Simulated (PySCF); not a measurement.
**C6H7NO: a tour of settings**

Which settings matter for C6H7NO (`c1cc(C2CC2)no1`)?

Programs: PySCF 2.14.0, with density-fitted response routines of our own. Each step states its level of theory. These are calculated values for one molecule, in the gas phase or a continuum, unless marked as measured. Atoms are numbered from 0 throughout.

### Step 1. Starting geometry

15 atoms, charge 0, multiplicity 1; geometry from: GFN2-xTB.

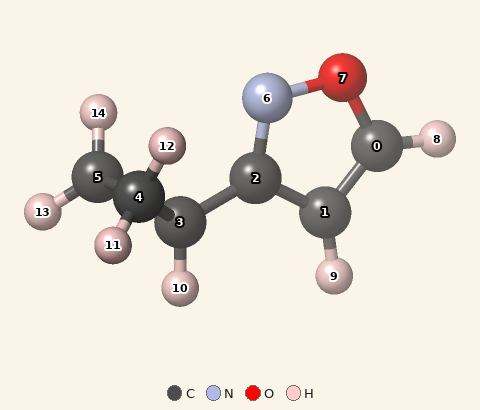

As it starts; carbon dark grey, nitrogen light blue, oxygen red, hydrogen pink, atoms numbered.

### Step 2. Spin-spin couplings: wB97X/pcSseg-1 in benzene

Job settings and geometry (Å):

```
{"job": {"kind": "j", "xc": "wB97X", "basis": "pcSseg-1", "solvent": "benzene"}, "charge": 0, "multiplicity": 1}
C      2.726259     0.277646     0.206211
C      1.815601    -0.624935    -0.246139
C      0.564827     0.003654     0.013039
C     -0.766775    -0.527434    -0.277007
C     -1.902116    -0.220799     0.666541
C     -1.866845     0.423673    -0.674925
N      0.761389     1.173385     0.570280
O      2.097616     1.349703     0.693442
H      3.797471     0.281001     0.239427
H      1.988471    -1.581891    -0.690416
H     -0.751903    -1.503458    -0.745595
H     -2.624972    -1.000454     0.852162
H     -1.669995     0.391423     1.523204
H     -2.565664     0.097311    -1.430070
H     -1.607778     1.469165    -0.722067
```

Method: wB97X/pcSseg-1 indirect spin-spin coupling, non-relativistic, IEF-PCM benzene.

Command:

```bash
$ OMP_NUM_THREADS=1 python probes_run.py task.json out
```

The driver reads the jobs from task.json and runs them one after another.

The program printed:

```text
coarse grid: 13008 points
cycle   1  E = -362.4994812451  dE =  2.064e+00  |g| = 4.555e-01  |ddm| = 3.623e+00
cycle   2  E = -362.5247532272  dE = -2.527e-02  |g| = 3.816e-01  |ddm| = 6.033e-01
cycle   3  E = -362.5487764371  dE = -2.402e-02  |g| = 9.484e-02  |ddm| = 2.602e-01
cycle   4  E = -362.5504293165  dE = -1.653e-03  |g| = 2.941e-02  |ddm| = 8.681e-02
cycle   5  E = -362.5506229131  dE = -1.936e-04  |g| = 9.225e-03  |ddm| = 3.617e-02
cycle   6  E = -362.5506450752  dE = -2.216e-05  |g| = 1.963e-03  |ddm| = 1.193e-02
cycle   7  E = -362.5506467083  dE = -1.633e-06  |g| = 1.328e-03  |ddm| = 3.573e-03
final grid: 127056 points
cycle   8  E = -362.6134719398  dE = -1.277e-04  |g| = 4.259e-03  |ddm| = 4.942e-02
cycle   9  E = -362.6134740874  dE = -2.148e-06  |g| = 3.668e-03  |ddm| = 7.144e-03
cycle  10  E = -362.6134764060  dE = -2.319e-06  |g| = 9.419e-04  |ddm| = 2.415e-03
cycle  11  E = -362.6134766010  dE = -1.950e-07  |g| = 3.073e-04  |ddm| = 1.039e-03
cycle  12  E = -362.6134766277  dE = -2.667e-08  |g| = 6.151e-05  |ddm| = 3.073e-04
cycle  13  E = -362.6134766310  dE = -3.363e-09  |g| = 3.320e-05  |ddm| = 1.615e-04
cycle  14  E = -362.6134766315  dE = -4.975e-10  |g| = 1.203e-05  |ddm| = 5.757e-05
converged SCF energy = -362.6134766315

Indirect spin-spin couplings (Hz)
  i      j    bonds     total        FC       PSO       DSO        SD
  0 C    1 C    1     85.883    93.268    -7.650     0.265         -
  0 C    2 C    2     -2.008    -1.593    -0.456     0.040         -
  0 C    3 C    3      3.304     3.340     0.034    -0.070         -
  0 C    4 C    4     -0.603    -0.566     0.027    -0.065         -
  0 C    5 C    4     -0.584    -0.546     0.027    -0.065         -
  0 C    6 N    2     -1.211    -1.612     1.732     0.022    -1.353
  0 C    7 O    1     19.541    10.539     9.140    -0.138         -
  0 C    8 H    1    176.343   175.696    -0.359     1.006         -
  0 C    9 H    2      6.576     7.866    -0.875    -0.415         -
  0 C   10 H    4     -0.249    -0.187     0.206    -0.267         -
  1 C    2 C    1     65.428    70.005    -4.895     0.318         -
  1 C    3 C    2      5.668     5.848    -0.201     0.021         -
  1 C    4 C    3      1.265     1.292     0.026    -0.052         -
  1 C    5 C    3      1.277     1.305     0.026    -0.053         -
  1 C    6 N    2      2.440     1.621     0.181     0.008     0.630
  1 C    7 O    2     -1.865    -2.827     0.945     0.017         -
  1 C    8 H    2      7.469     8.422    -0.432    -0.521         -
  1 C    9 H    1    159.639   158.390     0.289     0.960         -
  1 C   10 H    3      2.003     2.123    -0.288     0.167         -
  1 C   12 H    4     -0.217    -0.162     0.136    -0.190         -
  1 C   14 H    4     -0.221    -0.166     0.137    -0.193         -
  2 C    3 C    1     79.089    80.372    -1.624     0.341         -
  2 C    4 C    2     -2.626    -2.474    -0.184     0.032         -
  2 C    5 C    2     -2.595    -2.445    -0.182     0.032         -
  2 C    6 N    1    -10.125   -15.761     7.318    -0.121    -1.560
  2 C    7 O    2      3.888     1.921     1.960     0.007         -
  2 C    8 H    3      4.862     5.244     0.182    -0.564         -
  2 C    9 H    2      2.709     3.513    -0.567    -0.237         -
  2 C   10 H    2      0.736     1.050    -0.372     0.059         -
  2 C   11 H    3      2.027     2.094     0.227    -0.294         -
  2 C   12 H    3      4.042     4.146    -0.315     0.211         -
  2 C   13 H    3      2.004     2.071     0.227    -0.294         -
  2 C   14 H    3      4.059     4.167    -0.320     0.212         -
  3 C    4 C    1     23.165    23.656    -0.715     0.224         -
  3 C    5 C    1     22.910    23.404    -0.718     0.224         -
  3 C    6 N    2     -6.463    -6.594     0.132    -0.009     0.009
  3 C    7 O    3     -2.253    -2.704     0.403     0.048         -
  3 C    8 H    4     -0.234    -0.162     0.281    -0.354         -
  3 C    9 H    3      0.853     0.897    -0.083     0.040         -
  3 C   10 H    1    152.085   150.268     0.695     1.122         -
  3 C   11 H    2     -1.021    -1.086     0.298    -0.234         -
  3 C   12 H    2     -1.691    -1.791     0.295    -0.195         -
  3 C   13 H    2     -1.005    -1.069     0.298    -0.235         -
  3 C   14 H    2     -1.722    -1.821     0.292    -0.193         -
  4 C    5 C    1     24.145    25.228    -1.267     0.184         -
  4 C    6 N    3     -1.860    -1.965     0.002    -0.017     0.119
  4 C    7 O    4     -0.348    -0.333    -0.048     0.032         -
  4 C    8 H    5      0.295     0.345     0.233    -0.283         -
  4 C    9 H    4     -0.294    -0.244     0.169    -0.219         -
  4 C   10 H    2     -1.353    -1.420     0.346    -0.278         -
  4 C   11 H    1    154.694   153.057     0.820     0.818         -
  4 C   12 H    1    157.432   155.886     0.667     0.879         -
  4 C   13 H    2     -1.783    -1.725     0.306    -0.364         -
  4 C   14 H    2     -1.445    -1.389     0.254    -0.311         -
  5 C    6 N    3     -1.928    -2.031     0.003    -0.017     0.117
  5 C    7 O    4     -0.349    -0.335    -0.047     0.032         -
  5 C    8 H    5      0.298     0.349     0.234    -0.284         -
  5 C    9 H    4     -0.290    -0.240     0.171    -0.221         -
  5 C   10 H    2     -1.369    -1.436     0.345    -0.278         -
  5 C   11 H    2     -1.771    -1.713     0.306    -0.364         -
  5 C   12 H    2     -1.443    -1.387     0.255    -0.311         -
  5 C   13 H    1    154.235   152.598     0.819     0.818         -
  5 C   14 H    1    157.281   155.733     0.668     0.880         -
  6 N    7 O    1    -35.459   -31.670    -3.927     0.062     0.077
  6 N    8 H    3      0.630     0.263     0.146     0.296    -0.075
  6 N    9 H    3     -0.821    -0.980    -0.135     0.252     0.043
  6 N   10 H    3     -2.346    -2.445    -0.086     0.182     0.003
  6 N   11 H    4     -0.197    -0.248    -0.073     0.105     0.020
  6 N   13 H    4     -0.204    -0.254    -0.073     0.105     0.018
  7 O    8 H    2    -13.542   -14.823     1.110     0.171         -
  7 O    9 H    3     -3.155    -3.302    -0.203     0.351         -
  7 O   10 H    4      0.295     0.096    -0.018     0.216         -
  8 H    9 H    3      1.276     1.600     0.969    -1.294         -
  8 H   12 H    6     -0.198    -0.010     0.787    -0.974         -
  8 H   14 H    6     -0.197    -0.009     0.790    -0.979         -
  9 H   10 H    4      0.221     0.042    -0.994     1.172         -
  9 H   12 H    5     -0.154     0.030     0.843    -1.027         -
  9 H   14 H    5     -0.155     0.030     0.852    -1.037         -
 10 H   11 H    3      6.051     6.078     0.165    -0.192         -
 10 H   12 H    3      3.153     3.487     2.313    -2.647         -
 10 H   13 H    3      6.051     6.079     0.168    -0.196         -
 10 H   14 H    3      3.159     3.493     2.311    -2.645         -
 11 H   12 H    2     -5.420    -5.257     2.819    -2.981         -
 11 H   13 H    3      6.736     6.835     0.393    -0.492         -
 11 H   14 H    3      4.534     4.927     2.397    -2.790         -
 12 H   13 H    3      4.511     4.904     2.393    -2.786         -
 12 H   14 H    3      6.956     6.996     0.094    -0.133         -
 13 H   14 H    2     -5.433    -5.270     2.819    -2.982         -
```

Wall time 51 s (1 thread of Arm Neoverse V1, shared host); peak memory 0.93 GiB.

This basis has no tight s functions, so the Fermi-contact terms are rough.

Couplings of 1 Hz or more, nine at most for each number of bonds, with means over like pairs (isotopes 13C, 1H, 15N, 17O):

```tsv
pair	bonds	J (Hz)	Fermi contact (Hz)	dihedral (°)
C0–H8	1	176.3	175.7	–
C1–H9	1	159.6	158.4	–
C4–H12	1	157.4	155.8	–
C4–H11	1	154.5	152.8	–
C3–H10	1	152.1	150.3	–
C0–C1	1	85.9	93.3	–
C2–C3	1	79.1	80.4	–
C1–C2	1	65.4	70.0	–
N6–O7	1	-35.5	-31.7	–
O7–H8	2	-13.5	-14.8	–
C1–H8	2	7.5	8.4	–
C0–H9	2	6.6	7.9	–
C3–N6	2	-6.5	-6.6	–
C1–C3	2	5.7	5.8	–
H11–H12	2	-5.4	-5.3	–
C2–O7	2	3.9	1.9	–
C2–H9	2	2.7	3.5	–
C2–C4	2	-2.6	-2.5	–
H12–H14	3	7.0	7.0	0
H11–H13	3	6.7	6.8	0
H10–H11	3	6.1	6.1	2
C2–H8	3	4.9	5.2	-180
H11–H14	3	4.5	4.9	146
C2–H12	3	4.1	4.2	0
C0–C3	3	3.3	3.3	180
H10–H12	3	3.2	3.5	144
O7–H9	3	-3.2	-3.3	-180
```

The spin-dipole term was solved for some atoms only; pairs without it lack that part.

The response was solved for the nuclei of C, H, N alone, so couplings that need other nuclei can be missing.

Quadrupole couplings from the field gradients of the same density:

```tsv
atom	isotope	eQq/h (MHz)	η
O7	17O	-10.8	0.17
N6	14N	5.969	0.82
```

### Step 3. Shielding tensors: PBE0/pcSseg-1

The job, as its differences from that of step 2:

```diff
@@ -1,2 +1,2 @@
-{"job": {"kind": "j", "xc": "wB97X", "basis": "pcSseg-1", "solvent": "benzene"}, "charge": 0, "multiplicity": 1}
+{"job": {"kind": "nmr", "xc": "PBE0", "basis": "pcSseg-1", "pop": true, "scf": {"guess": "sap"}, "grid": 1}, "charge": 0, "multiplicity": 1}
 C      2.726259     0.277646     0.206211
```

Method: GIAO PBE0/pcSseg-1 NMR shielding, non-relativistic, gas phase.

The program printed:

```text
final grid: 58688 points
cycle   1  E = -348.3903834187  dE =  1.081e+01  |g| = 6.105e+00  |ddm| = 3.565e+01
cycle   2  E = -277.0841367943  dE =  7.131e+01  |g| = 1.498e+01  |ddm| = 3.694e+01
cycle   3  E = -354.7951853642  dE = -7.771e+01  |g| = 4.946e+00  |ddm| = 1.429e+01
cycle   4  E = -357.1813606062  dE = -2.386e+00  |g| = 3.674e+00  |ddm| = 6.842e+00
cycle   5  E = -361.6733488999  dE = -4.492e+00  |g| = 1.620e+00  |ddm| = 5.698e+00
cycle   6  E = -362.1911238719  dE = -5.178e-01  |g| = 6.285e-01  |ddm| = 1.474e+00
cycle   7  E = -362.2574843636  dE = -6.636e-02  |g| = 3.428e-01  |ddm| = 7.212e-01
cycle   8  E = -362.2820451579  dE = -2.456e-02  |g| = 8.140e-02  |ddm| = 3.031e-01
cycle   9  E = -362.2834883883  dE = -1.443e-03  |g| = 2.285e-02  |ddm| = 7.681e-02
cycle  10  E = -362.2835846443  dE = -9.626e-05  |g| = 1.114e-02  |ddm| = 2.369e-02
cycle  11  E = -362.2836063338  dE = -2.169e-05  |g| = 3.022e-03  |ddm| = 7.589e-03
cycle  12  E = -362.2836078391  dE = -1.505e-06  |g| = 9.942e-04  |ddm| = 2.247e-03
cycle  13  E = -362.2836080685  dE = -2.295e-07  |g| = 2.983e-04  |ddm| = 1.118e-03
cycle  14  E = -362.2836080883  dE = -1.979e-08  |g| = 8.453e-05  |ddm| = 3.193e-04
cycle  15  E = -362.2836080897  dE = -1.415e-09  |g| = 4.101e-05  |ddm| = 1.255e-04
cycle  16  E = -362.2836080901  dE = -3.668e-10  |g| = 1.140e-05  |ddm| = 3.733e-05
converged SCF energy = -362.2836080901

GIAO shielding tensors (ppm)
atom      isotropic    diamagn.    paramagn.     s11        s22        s33       span
  0 C       22.290     253.451    -231.161    -64.649     20.641    110.878    175.526
  1 C       74.507     254.549    -180.042     -7.167     83.613    147.074    154.241
  2 C       16.137     250.537    -234.400    -71.662     -4.916    124.990    196.652
  3 C      176.497     246.598     -70.102    145.964    160.767    222.760     76.796
  4 C      171.857     252.104     -80.248    138.020    172.868    204.682     66.662
  5 C      172.004     252.153     -80.149    138.385    172.861    204.765     66.380
  6 N     -134.457     324.642    -459.099   -359.181   -115.223     71.033    430.214
  7 O      -59.743     396.188    -455.932   -176.457   -159.815    157.042    333.499
  8 H       23.290      28.752      -5.462     21.656     23.635     24.579      2.922
  9 H       25.245      31.836      -6.590     23.327     25.127     27.282      3.955
 10 H       30.007      31.950      -1.942     22.016     28.596     39.410     17.394
 11 H       30.627      30.108       0.519     24.880     26.446     40.556     15.676
 12 H       30.497      31.111      -0.615     24.559     28.183     38.747     14.188
 13 H       30.621      30.104       0.516     24.875     26.444     40.543     15.669
 14 H       30.483      31.125      -0.643     24.512     28.173     38.762     14.250
```

Wall time 19 s (1 thread of Arm Neoverse V1, shared host); peak memory 0.73 GiB.

Shifts follow as δ = σ(reference) − σ, with reference shieldings (ppm) from runs at the same level and on the same kind of geometry: 1H TMS 31.72, 13C TMS 186.9, 15N NH3 267.7, 17O H2O 336.1. The references are single molecules in the gas phase, so shifts against H2O, NH3, PH3, H3PO4 or CFCl3 are not on the usual liquid scales and can be off by tens of ppm. Atoms listed in one row are averaged.

```tsv
atoms	environment	σ (ppm)	δ (ppm)	δ scaled to CDCl3
C2	substituted aromatic carbon next to a ring nitrogen	16.1	170.8	164.8
C0	aromatic CH next to the ring oxygen	22.3	164.6	158.8
C1	aromatic CH	74.5	112.4	107.8
C4, C5	three-membered-ring carbon	171.9	15.0	12.7
C3	three-membered-ring carbon	176.5	10.4	8.3
H8	hydrogen on an aromatic CH next to the ring oxygen	23.29	8.43	8.05
H9	hydrogen on an aromatic CH	25.25	6.47	6.21
H10	hydrogen on a three-membered-ring carbon	30.01	1.71	1.72
H12, H14	hydrogen on a three-membered-ring carbon	30.49	1.23	1.26
H11, H13	hydrogen on a three-membered-ring carbon	30.62	1.09	1.14
N6	pyridine-type nitrogen of an azole	-134.5	402.2	–
O7	aromatic ring oxygen	-59.7	395.8	–
```

The scaled column applies a straight-line fit of computed shieldings to shifts measured in CDCl3 (root-mean-square error 0.16 ppm for H, 1.9 ppm for C).

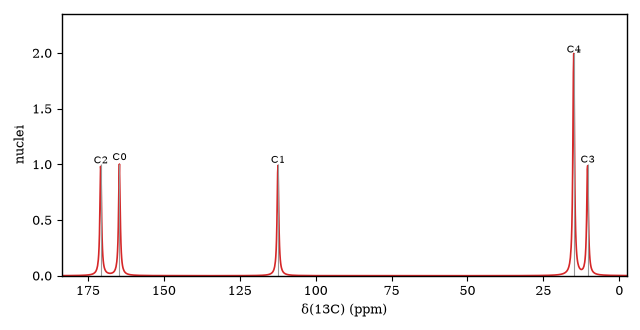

13C lines at the computed shifts, without couplings. Lines are broadened to a width of 0.64 ppm (Lorentzian).

The run also stored atomic charges by several schemes (e):

```tsv
atoms	Mulliken	IAO	Hirshfeld	ESP fit
C0	0.24	0.03	0.02	0.26
C1	-0.26	-0.26	-0.10	-0.69
C2	0.21	0.11	0.04	0.65
C3	-0.26	-0.15	-0.04	-0.39
C4, C5	-0.16	-0.28	-0.08	-0.24
N6	-0.18	-0.17	-0.12	-0.32
O7	-0.27	-0.14	-0.03	-0.16
```

IAO charges:

C0 0.03; C1 -0.26; C2 0.11; C3 -0.15; C4 -0.28; C5 -0.28; N6 -0.17; O7 -0.14; H8 0.18; H9 0.17; H10 0.15; H11 0.15; H12 0.16; H13 0.15; H14 0.16

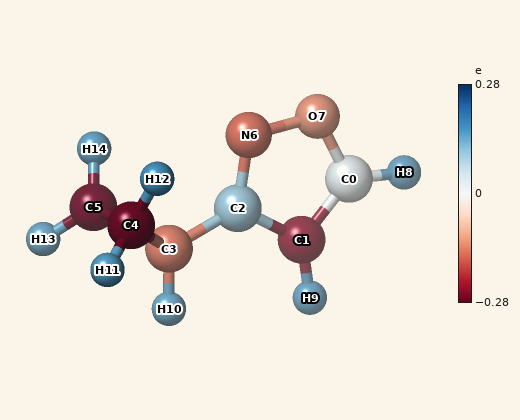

IAO charges, as colours on the atoms.

Mayer bond orders: C0–C1 1.61, C1–C2 1.16, C2–C3 0.98, C3–C4 0.94, C4–C5 0.98, C2–N6 1.60, N6–O7 1.00, O7–C0 1.10, C5–C3 0.94.

Ring of atoms C0, C1, C2, N6, O7: NICS(0) -11.5, NICS(1) -11.0, NICS(1)zz -26.6 ppm (means of both faces).

Ring of atoms C3, C4, C5: NICS(0) -43.0, NICS(1) -7.2, NICS(1)zz -22.9 ppm (means of both faces).

In rings of three or four atoms NICS is ruled by the nearby σ bonds, so it says little on aromaticity.

### Step 4. Excited states and response: WP04/def2-SVPD in tetrahydrofuran

The job, as its differences from that of step 3:

```diff
@@ -1,2 +1,2 @@
-{"job": {"kind": "nmr", "xc": "PBE0", "basis": "pcSseg-1", "pop": true, "scf": {"guess": "sap"}, "grid": 1}, "charge": 0, "multiplicity": 1}
+{"job": {"kind": "uv", "xc": "WP04", "basis": "def2-SVPD", "solvent": "tetrahydrofuran", "nstates": 25, "ntriplets": 0, "tda": true}, "charge": 0, "multiplicity": 1}
 C      2.726259     0.277646     0.206211
```

With the program's defaults for keys left out, this is: TDA WP04/def2-SVPD, vertical, IEF-PCM tetrahydrofuran (non-equilibrium linear response), core orbitals frozen in the response.

The program printed:

```text
coarse grid: 13008 points
cycle   1  E = -370.6911980177  dE =  1.332e+00  |g| = 6.660e-01  |ddm| = 9.324e+00
cycle   2  E = -370.5938876313  dE =  9.731e-02  |g| = 9.696e-01  |ddm| = 2.697e+00
cycle   3  E = -370.7843359925  dE = -1.904e-01  |g| = 2.231e-01  |ddm| = 1.288e+00
cycle   4  E = -370.7942389141  dE = -9.903e-03  |g| = 6.752e-02  |ddm| = 4.162e-01
cycle   5  E = -370.7952535926  dE = -1.015e-03  |g| = 2.169e-02  |ddm| = 1.393e-01
cycle   6  E = -370.7953619888  dE = -1.084e-04  |g| = 6.845e-03  |ddm| = 4.406e-02
cycle   7  E = -370.7953713821  dE = -9.393e-06  |g| = 2.187e-03  |ddm| = 1.269e-02
final grid: 127056 points
cycle   8  E = -370.8775447567  dE = -7.954e-05  |g| = 1.075e-02  |ddm| = 2.537e-01
cycle   9  E = -370.8774957134  dE =  4.904e-05  |g| = 1.903e-02  |ddm| = 3.802e-02
cycle  10  E = -370.8775690632  dE = -7.335e-05  |g| = 2.824e-03  |ddm| = 2.233e-02
cycle  11  E = -370.8775708249  dE = -1.762e-06  |g| = 3.815e-04  |ddm| = 4.260e-03
cycle  12  E = -370.8775708526  dE = -2.771e-08  |g| = 2.027e-04  |ddm| = 1.357e-03
cycle  13  E = -370.8775708626  dE = -1.005e-08  |g| = 6.055e-05  |ddm| = 4.668e-04
cycle  14  E = -370.8775708634  dE = -8.241e-10  |g| = 2.126e-05  |ddm| = 1.318e-04
converged SCF energy = -370.8775708634

Static polarisability (au): isotropic 90.380, principal 68.139 87.068 115.932

Singlet excitations
state   eV       nm        f      main configurations
  1   6.0494    205.0   0.13568   H-1->L 0.49, H->L 0.38
  2   6.3307    195.8   0.01066   H-2->L 0.91
  3   6.6656    186.0   0.12178   H->L 0.52, H-1->L 0.36
  4   6.7576    183.5   0.00028   H-3->L 0.91
  5   7.5807    163.6   0.53698   H->L+1 0.70, H-4->L 0.20
  6   7.8860    157.2   0.04155   H-4->L 0.46, H-1->L+1 0.40
  7   7.9852    155.3   0.00150   H->L+2 0.95
  8   8.1394    152.3   0.00496   H-2->L+1 0.85, H-3->L+1 0.09
  9   8.1767    151.6   0.02307   H-1->L+2 0.63, H->L+3 0.28
 10   8.3157    149.1   0.00198   H->L+3 0.64, H-1->L+2 0.28
 11   8.3876    147.8   0.02607   H-5->L 0.78, H-1->L+1 0.15
 12   8.4224    147.2   0.00025   H-6->L 0.91
 13   8.4582    146.6   0.02000   H->L+4 0.90
 14   8.5149    145.6   0.00323   H-1->L+3 0.85
 15   8.6079    144.0   0.00821   H-3->L+1 0.85, H-2->L+1 0.09
 16   8.7082    142.4   0.02417   H->L+5 0.97
 17   8.7582    141.6   0.22387   H-1->L+1 0.24, H-5->L 0.17, H-4->L 0.16
 18   8.7651    141.5   0.00325   H-1->L+4 0.86
 19   8.8293    140.4   0.00418   H->L+6 0.79
 20   8.9334    138.8   0.00115   H-7->L 0.89
 21   8.9579    138.4   0.00429   H-2->L+2 0.78, H-1->L+5 0.09
 22   8.9830    138.0   0.00009   H->L+7 0.87
 23   9.0471    137.0   0.01192   H-1->L+5 0.82
 24   9.1045    136.2   0.00014   H-1->L+6 0.85
 25   9.1899    134.9   0.00897   H-1->L+7 0.91
```

Wall time 40 s (1 thread of Arm Neoverse V1, shared host); peak memory 0.96 GiB.

The orbitals next to the gap, with their largest atomic shares:

```tsv
orbital	eV	atoms
HOMO−3	-10.01	N6 34 %, C5 18 %, C4 18 %
HOMO−2	-9.64	N6 31 %, C5 17 %, C4 17 %
HOMO−1	-8.90	C1 34 %, C0 20 %, O7 14 %
HOMO	-8.66	N6 34 %, C3 12 %, C0 12 %
LUMO	-2.68	C0 24 %, N6 22 %, O7 16 %
LUMO+1	-0.83	C1 30 %, C2 21 %, C0 15 %
LUMO+2	-0.14	H10 16 %, C3 13 %, C4 10 %
```

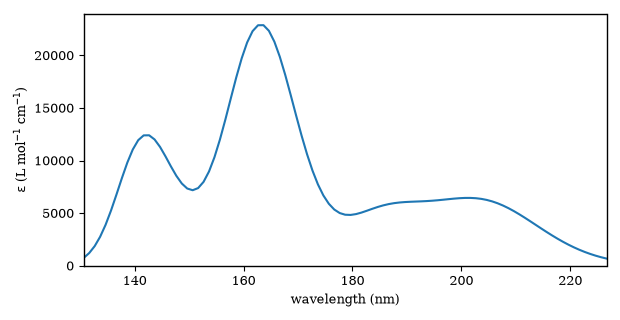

Absorption spectrum: each of the 25 states is a Gaussian band of 0.4 eV half-width at 1/e. Beyond the last state computed it falls off for lack of states.

Ground-state properties from the same run:

```tsv
property	computed
dipole moment (D)	3.80
polarisability (Å³)	13.39
HOMO–LUMO gap (eV)	5.97
−ε(HOMO) (eV)	8.66
```

(Continued in part 2 of 2.)
